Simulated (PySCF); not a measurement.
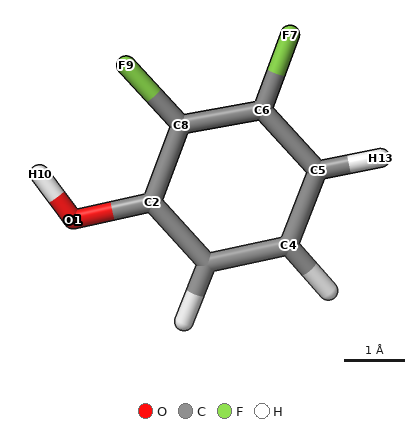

*The structure (stick view, seen at a tilt; atoms are numbered from 1 in the order of the input).*

# NMR shielding calculation, with input and output: C₆H₄F₂O

System: C₆H₄F₂O (2,3-difluorophenol), SMILES Oc1cccc(F)c1F.
Method: GIAO PBE0/pcSseg-1 NMR shielding, non-relativistic, gas phase (PySCF 2.14.0).

The geometry comes from this level: GFN2-xTB, MD frame at 11743.5 fs, 100 K. Figures and captions count atoms from 1; the log counts them from 0 in places.

Input file
```
{"job": {"kind": "nmr", "xc": "PBE0", "basis": "pcSseg-1", "pop": false}, "charge": 0, "multiplicity": 1}
O      1.474828    -0.716725    -1.415256
C      0.238627    -0.189801    -1.349167
C     -0.728586    -0.617275    -2.250868
C     -2.033898    -0.141297    -2.151147
C     -2.376382     0.880673    -1.283355
C     -1.426320     1.252068    -0.355135
F     -1.786862     2.159141     0.585312
C     -0.135883     0.749830    -0.384986
F      0.826050     1.179579     0.485807
H      2.054974    -0.427510    -0.721698
H     -0.462095    -1.430296    -2.914938
H     -2.787257    -0.612347    -2.731637
H     -3.368917     1.282980    -1.245401
```

The first line tells a small driver script what to run in PySCF; the rest is the geometry in Å.

Command:
```bash
OMP_NUM_THREADS=1 python <driver script> task.json out
```

Output
```
coarse grid: 12256 points
cycle   1  E = -505.1534822533  dE =  1.767e+00  |g| = 8.081e-01  |ddm| = 3.667e+00
cycle   2  E = -504.9836291859  dE =  1.699e-01  |g| = 1.253e+00  |ddm| = 1.661e+00
cycle   3  E = -505.2664241092  dE = -2.828e-01  |g| = 1.183e-01  |ddm| = 1.131e+00
cycle   4  E = -505.2696006997  dE = -3.177e-03  |g| = 4.293e-02  |ddm| = 1.496e-01
cycle   5  E = -505.2700138153  dE = -4.131e-04  |g| = 1.475e-02  |ddm| = 4.768e-02
cycle   6  E = -505.2700613241  dE = -4.751e-05  |g| = 4.547e-03  |ddm| = 1.688e-02
cycle   7  E = -505.2700666061  dE = -5.282e-06  |g| = 1.137e-03  |ddm| = 4.832e-03
final grid: 123152 points
cycle   8  E = -505.3446125536  dE = -3.375e-05  |g| = 9.544e-03  |ddm| = 3.933e-02
cycle   9  E = -505.3445889046  dE =  2.365e-05  |g| = 1.512e-02  |ddm| = 2.025e-02
cycle  10  E = -505.3446309624  dE = -4.206e-05  |g| = 9.484e-04  |ddm| = 1.227e-02
cycle  11  E = -505.3446311357  dE = -1.733e-07  |g| = 1.941e-04  |ddm| = 1.007e-03
cycle  12  E = -505.3446311409  dE = -5.193e-09  |g| = 1.075e-04  |ddm| = 2.405e-04
cycle  13  E = -505.3446311438  dE = -2.897e-09  |g| = 2.900e-05  |ddm| = 1.251e-04
cycle  14  E = -505.3446311440  dE = -2.143e-10  |g| = 6.946e-06  |ddm| = 3.304e-05
```

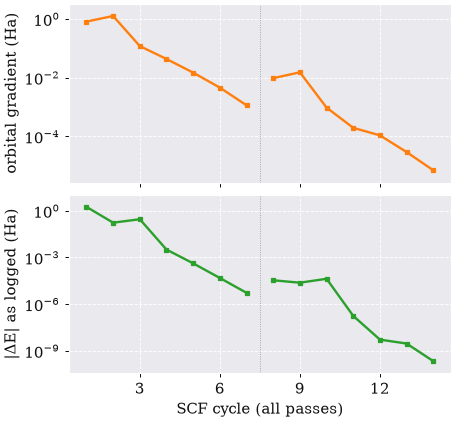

*Convergence of the self-consistent field: orbital gradient and size of the energy change against the SCF cycle. The dotted line marks the change from a coarse to the final integration grid.*

The first 7 cycles use a coarse grid, the final grid takes over at cycle 8, and the field converges after 14 cycles in all.

```
converged SCF energy = -505.3446311440

GIAO shielding tensors (ppm)
atom      isotropic    diamagn.    paramagn.     s11        s22        s33       span
  0 O      236.193     387.936    -151.743    181.586    229.366    297.626    116.040
  1 C       32.154     254.716    -222.562    -38.196     14.197    120.461    158.657
  2 C       68.403     253.774    -185.371    -16.477     56.645    165.041    181.518
  3 C       55.111     255.487    -200.375    -52.535     36.103    181.766    234.302
  4 C       72.697     258.369    -185.673    -10.147     62.541    165.696    175.843
  5 C       25.327     249.925    -224.598    -34.510     22.651     87.840    122.350
  6 F      309.175     474.704    -165.529    231.980    294.152    401.393    169.412
  7 C       37.908     247.343    -209.435      4.495     18.109     91.119     86.624
  8 F      357.737     474.904    -117.167    300.085    320.508    452.616    152.531
  9 H       26.937      34.218      -7.281     17.459     27.158     36.195     18.735
 10 H       24.505      29.564      -5.059     20.892     24.961     27.662      6.770
 11 H       24.673      28.930      -4.257     21.418     25.494     27.105      5.687
 12 H       24.692      29.556      -4.864     21.341     25.486     27.249      5.908
```

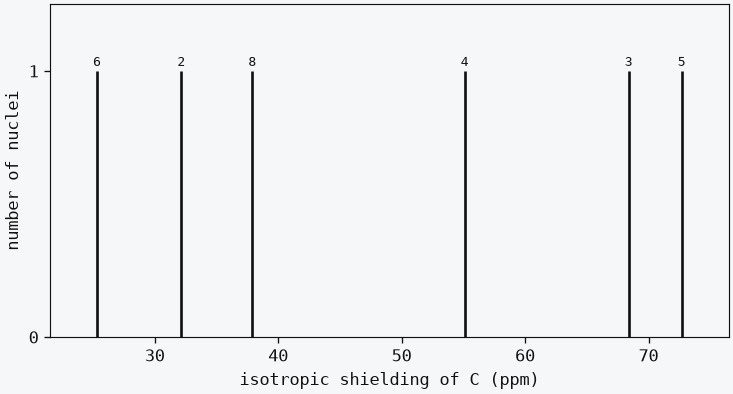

*Isotropic shieldings of the carbon nuclei in this fixed geometry, labelled by atom number; shielding grows to the right, so chemical shift grows to the left.*

The least shielded is C6 (25.3 ppm), the most shielded C5 (72.7 ppm).

Results in brief

```csv
quantity,value
outcome,converged
total energy,−505.344631 hartree
HOMO,−7.07 eV
LUMO,−0.45 eV
dipole moment,1.40 D
"isotropic shielding, O",236.2 ppm
"isotropic shielding, C",25.3 to 72.7 ppm
"isotropic shielding, F",309.2 to 357.7 ppm
"isotropic shielding, H",24.5 to 26.9 ppm
hardware,"1 CPU thread, shared host"
wall time,19 s
peak memory,0.8 GiB
```

Hardware used: one thread of Arm Neoverse V2. The machine was shared with other jobs.
